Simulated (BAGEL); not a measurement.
# CH5FSSi (SMILES F[SiH2]CS) at HF/6-31G(d) (density fitting with qzvpp-jkfit, spherical functions)

What is the vertical singlet–triplet gap of CH5FSSi at HF/6-31G* (density fitting with qzvpp-jkfit, spherical functions)? 

Program for the calculation: BAGEL 1.2.2.

## (1) The molecule

The species is CH5FSSi (9 atoms), meant as a singlet with charge 0. SMILES: `F[SiH2]CS`. The coordinates come from a PBE0-D4/def2-TZVP relaxation. This is one conformer, not always the lowest.

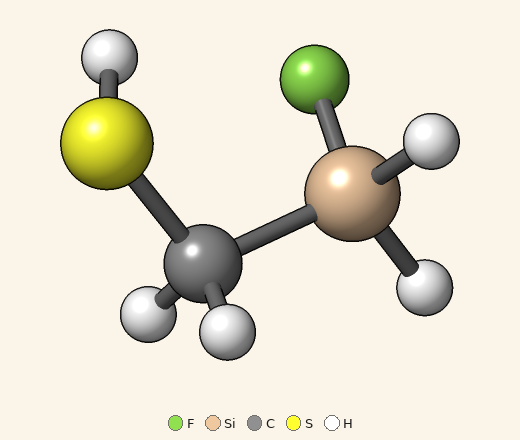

The structure, seen from a chosen angle (fluorine green, silicon light orange, carbon grey, sulfur yellow, hydrogen white).

## (2) A single-point energy at HF/6-31G(d) (density fitting with qzvpp-jkfit, spherical functions)

hf.json

```json
{ "bagel": [

{
  "title": "molecule",
  "basis": "6-31gs.json",
  "df_basis": "qzvpp-jkfit",
  "angstrom": true,
  "geometry": [
    { "atom": "F", "xyz": [   -1.203900,    1.022400,   -1.148300 ] },
    { "atom": "Si", "xyz": [    0.301800,    0.797000,   -0.644100 ] },
    { "atom": "C", "xyz": [    0.354600,   -0.800100,    0.313200 ] },
    { "atom": "S", "xyz": [   -0.845400,   -0.782700,    1.674000 ] },
    { "atom": "H", "xyz": [    1.162300,    0.735300,   -1.853000 ] },
    { "atom": "H", "xyz": [    0.674300,    1.938000,    0.222400 ] },
    { "atom": "H", "xyz": [    1.336700,   -0.892800,    0.786300 ] },
    { "atom": "H", "xyz": [    0.215400,   -1.677900,   -0.321900 ] },
    { "atom": "H", "xyz": [   -1.907300,   -0.385700,    0.954300 ] }
  ]
},
{ "title": "hf" },
{ "title": "print", "file": "orbitals.molden", "orbitals": true }

]}
```

The basis set 6-31G* is read from a file made from the Basis Set Exchange's data (not shown).

On the command line:

```bash
$ BAGEL_NUM_THREADS=1 BAGEL hf.json > hf.out
```

Standard output:

```text
* using 1 threads per process

  ===============================================================
  ===============================================================

  *** Geometry ***

  { "atom" : "F", "xyz" : [     -2.275041,      1.932056,     -2.169973 ] },
  { "atom" : "Si", "xyz" : [      0.570319,      1.506112,     -1.217173 ] },
  { "atom" : "C", "xyz" : [      0.670097,     -1.511970,      0.591862 ] },
  { "atom" : "S", "xyz" : [     -1.597574,     -1.479089,      3.163402 ] },
  { "atom" : "H", "xyz" : [      2.196429,      1.389516,     -3.501663 ] },
  { "atom" : "H", "xyz" : [      1.274242,      3.662289,      0.420275 ] },
  { "atom" : "H", "xyz" : [      2.525997,     -1.687147,      1.485892 ] },
  { "atom" : "H", "xyz" : [      0.407047,     -3.170771,     -0.608303 ] },
  { "atom" : "H", "xyz" : [     -3.604275,     -0.728867,      1.803366 ] },

  Number of auxiliary basis functions:      498

  Since a DF basis is specified, we compute 2- and 3-index integrals:
    o Being stored without compression. Storage requirement is 0.022 GB

  Number of basis functions:       74
  Number of electrons      :       50

    * METHOD: MOLECULE                             0.26

  *** RHF ***

  === Nuclear Repulsion ===
   221.2799463155

      * DIIS with orbital gradients will be used.

  === RHF iteration (6-31gs.json) ===
      0       -826.55123551          0.01731826           0.08
      1       -826.65660211          0.00994941           0.08
      2       -826.69641771          0.00147811           0.08
      3       -826.69778142          0.00028103           0.08
      4       -826.69782934          0.00008200           0.08
      5       -826.69783425          0.00002047           0.08
      6       -826.69783464          0.00000592           0.08
      7       -826.69783468          0.00000144           0.08
      8       -826.69783468          0.00000054           0.08
      9       -826.69783469          0.00000023           0.08
     10       -826.69783469          0.00000007           0.08
     11       -826.69783469          0.00000003           0.08
     12       -826.69783469          0.00000001           0.08
     13       -826.69783469          0.00000000           0.08
    * SCF iteration converged.

    * Permanent dipole moment:
           (   -0.652862,     0.133328,     0.340565) a.u.

    * METHOD: HF                                   1.26

    * METHOD: PRINT                                0.01

  ===============================================================
```

It took 1.7 s on 1 thread of Arm Neoverse V2, shared host; peak memory 0.11 GiB.

## (3) The triplet, same level

calc.json

```json
{ "bagel": [

{
  "title": "molecule",
  "basis": "6-31gs.json",
  "df_basis": "qzvpp-jkfit",
  "angstrom": true,
  "geometry": [
    { "atom": "F", "xyz": [      -1.203900,       1.022400,      -1.148300 ] },
    { "atom": "Si", "xyz": [       0.301800,       0.797000,      -0.644100 ] },
    { "atom": "C", "xyz": [       0.354600,      -0.800100,       0.313200 ] },
    { "atom": "S", "xyz": [      -0.845400,      -0.782700,       1.674000 ] },
    { "atom": "H", "xyz": [       1.162300,       0.735300,      -1.853000 ] },
    { "atom": "H", "xyz": [       0.674300,       1.938000,       0.222400 ] },
    { "atom": "H", "xyz": [       1.336700,      -0.892800,       0.786300 ] },
    { "atom": "H", "xyz": [       0.215400,      -1.677900,      -0.321900 ] },
    { "atom": "H", "xyz": [      -1.907300,      -0.385700,       0.954300 ] }
  ]
},

{ "title": "uhf", "nopen": 2 },

{ "title": "print", "file": "orbitals.molden", "orbitals": true }

]}
```

The basis set 6-31G* is read from a file made from the Basis Set Exchange's data (not shown).

On the command line:

```bash
$ BAGEL_NUM_THREADS=1 BAGEL calc.json > calc.out
```

Standard output:

```text
* using 1 threads per process

  ===============================================================
  ===============================================================

  *** Geometry ***

  { "atom" : "F", "xyz" : [     -2.275041,      1.932056,     -2.169973 ] },
  { "atom" : "Si", "xyz" : [      0.570319,      1.506112,     -1.217173 ] },
  { "atom" : "C", "xyz" : [      0.670097,     -1.511970,      0.591862 ] },
  { "atom" : "S", "xyz" : [     -1.597574,     -1.479089,      3.163402 ] },
  { "atom" : "H", "xyz" : [      2.196429,      1.389516,     -3.501663 ] },
  { "atom" : "H", "xyz" : [      1.274242,      3.662289,      0.420275 ] },
  { "atom" : "H", "xyz" : [      2.525997,     -1.687147,      1.485892 ] },
  { "atom" : "H", "xyz" : [      0.407047,     -3.170771,     -0.608303 ] },
  { "atom" : "H", "xyz" : [     -3.604275,     -0.728867,      1.803366 ] },

  Number of auxiliary basis functions:      498

  Since a DF basis is specified, we compute 2- and 3-index integrals:
    o Being stored without compression. Storage requirement is 0.022 GB

  Number of basis functions:       74
  Number of electrons      :       50

    * METHOD: MOLECULE                             0.26

  *** Open-shell HF ***

  === Nuclear Repulsion ===
   221.2799463155

      * DIIS with orbital gradients will be used.

  === UHF iteration (6-31gs.json) ===
      0       -826.31467212          0.03467281           0.16
      1       -826.44174444          0.02018800           0.15
      2       -826.47910748          0.01204900           0.16
      3       -826.49705671          0.00167753           0.15
      4       -826.50114332          0.00082014           0.15
      5       -826.50235269          0.00047069           0.15
      6       -826.50304080          0.00025824           0.15
      7       -826.50322388          0.00019506           0.15
      8       -826.50346623          0.00015563           0.15
      9       -826.50360091          0.00010728           0.15
     10       -826.50368750          0.00006462           0.15
     11       -826.50372083          0.00004898           0.15
     12       -826.50374499          0.00002649           0.15
     13       -826.50374771          0.00001922           0.15
     14       -826.50374980          0.00001428           0.15
     15       -826.50375125          0.00000915           0.15
     16       -826.50375201          0.00000462           0.15
     17       -826.50375214          0.00000193           0.15
     18       -826.50375217          0.00000115           0.15
     19       -826.50375217          0.00000066           0.15
     20       -826.50375217          0.00000048           0.15
     21       -826.50375218          0.00000040           0.15
     22       -826.50375218          0.00000026           0.15
     23       -826.50375218          0.00000020           0.15
     24       -826.50375218          0.00000010           0.15
     25       -826.50375218          0.00000005           0.15
     26       -826.50375218          0.00000003           0.15
     27       -826.50375218          0.00000001           0.15
     28       -826.50375218          0.00000001           0.15
    * SCF iteration converged.

    * S^2 (UHF) is 2.0191

    * Permanent dipole moment:
           (   -0.450400,     0.245660,     0.129622) a.u.

    * METHOD: UHF                                  4.61

    * METHOD: PRINT                                0.01

  ===============================================================
```

Wall time 5.1 s (1 thread of Arm Neoverse V2, shared host); peak memory 0.11 GiB.

## (4) Summary of results

Level: HF/6-31G* (density fitting with qzvpp-jkfit, spherical functions).

```
                                        quantity          value
                           singlet: total energy  -826.69783 Eh
                          singlet: dipole moment         1.90 D
                            singlet: HOMO energy       -9.78 eV
                            singlet: LUMO energy        3.71 eV
                          singlet: HOMO–LUMO gap       13.49 eV
                           triplet: total energy  -826.50375 Eh
                          triplet: dipole moment         1.34 D
                                   triplet: ⟨S²⟩          2.019
vertical energy of the triplet above the singlet       5.281 eV
```

In words: At this shape the triplet lies 5.28 eV (122 kcal/mol) above the singlet.
